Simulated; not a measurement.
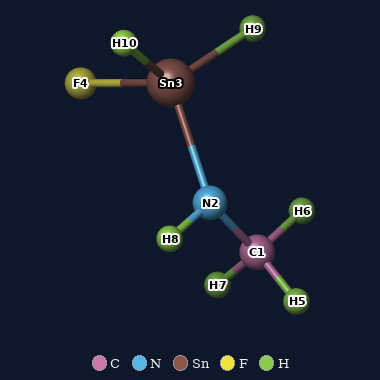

The system is CH₆FNSn (SMILES C[NH][SnH2][F]) with the probe H2O; the picture shows it without the atoms that are moved over the map. The probe is moved over a plane parallel to the molecule's main plane, 3.90 Å above it. First axis: x of the probe's H atom. Second axis: y of the probe's H atom. Nothing is relaxed (molecule and probe rigid, the probe upright with H nearest the plane). The grid has 17 × 15 points. Points are written as (first, second). All energies are given in kJ/mol relative to the lowest grid point. The calculation used RKS PBE0-D4/def2-SVP.

Range: x of the probe's H atom from −4.16 to 4.16 Å; y of the probe's H atom from −3.64 to 3.64 Å.

What landscape does the calculation give?

Answer. The lowest grid point is at (−3.12 Å, −1.56 Å). There is a further well near (3.64 Å, 2.60 Å) (2.47 kJ/mol above the lowest at that grid point). The highest grid point, (1.04 Å, 0.52 Å), lies 5.36 kJ/mol above the lowest. Fitted over the points near the minimum, the curvatures are about 0.0075 and 0.012 eV/Å² along the soft and the stiff direction.

```tsv
y of the probe's H atom ↓, x of the probe's H atom →	−4.16	−3.12	−2.08	−1.04	0.00	1.04	2.08	3.12	4.16
3.64	3.40	3.52	3.54	3.48	3.33	3.01	2.68	2.54	2.54
3.12	3.31	3.45	3.49	3.51	3.43	3.05	2.65	2.50	2.50
2.60	3.15	3.32	3.41	3.57	3.60	3.17	2.67	2.49	2.48
2.08	2.92	3.12	3.36	3.74	3.90	3.52	2.88	2.56	2.51
1.56	2.59	2.84	3.32	3.97	4.32	4.25	3.42	2.75	2.57
1.04	2.15	2.43	3.17	4.12	4.65	5.09	4.17	3.02	2.66
0.52	1.64	1.84	2.77	3.97	4.55	5.36	4.61	3.23	2.74
0.00	1.11	1.14	2.06	3.43	3.97	4.74	4.39	3.27	2.80
−0.52	0.66	0.47	1.23	2.68	3.26	3.76	3.79	3.17	2.83
−1.04	0.38	0.07	0.63	2.05	2.78	3.12	3.31	3.06	2.84
−1.56	0.31	0.00	0.44	1.73	2.62	2.95	3.11	2.99	2.86
−2.08	0.43	0.21	0.61	1.71	2.62	2.98	3.06	2.98	2.87
−2.60	0.65	0.57	0.97	1.85	2.66	3.02	3.07	2.98	2.91
−3.12	0.96	0.97	1.36	2.07	2.72	3.04	3.08	3.01	2.95
−3.64	1.27	1.36	1.72	2.29	2.80	3.06	3.10	3.05	2.97
```

The table holds every second grid line.

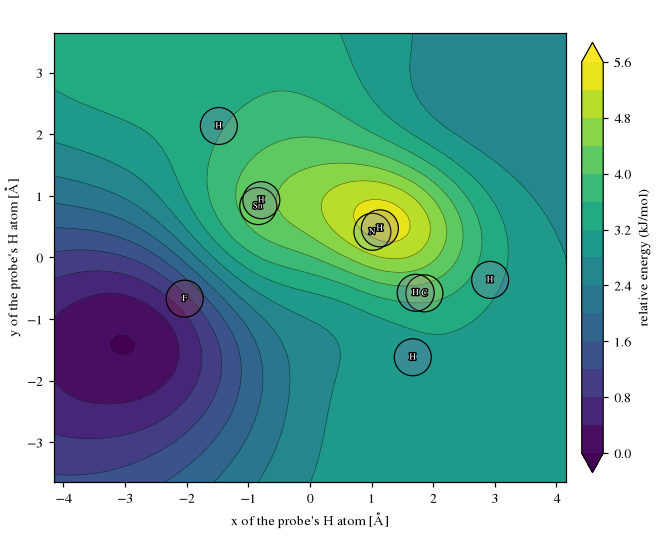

The picture shows filled contours, labelled circles for the molecule's atoms, projected on the plane, one colour for all values above the top of the scale. Between grid points the surface is interpolated.

The whole map (255 points run) took 51 min on 1 thread of Arm Neoverse N1, with other jobs on the host.
